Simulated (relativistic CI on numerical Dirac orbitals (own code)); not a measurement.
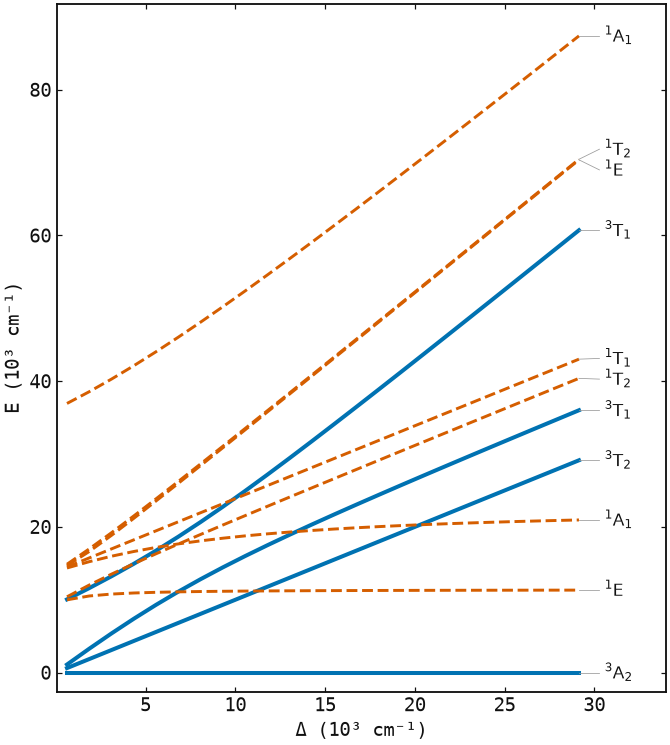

Term energies above the ground term against the cubic field splitting, with B = 620 cm⁻¹, C = 3,220 cm⁻¹. Parametric ligand-field model of a d shell (Racah B and C, crystal field, no spin-orbit coupling), computed by exact diagonalisation. Parity subscripts are left off.

Q: For which dⁿ configuration and site is this Tanabe–Sugano diagram drawn?

A: d⁸ in an octahedral field (d² in a tetrahedral field gives the same diagram). The ground term is ³A₂ over the whole range. At Δ = 14,260 cm⁻¹ the lowest spin-allowed transitions from ³A₂ go to ³T₂ at 14,300 cm⁻¹ (701 nm), ³T₁ at 20,300 cm⁻¹ (492 nm) and ³T₁ at 31,800 cm⁻¹ (315 nm).
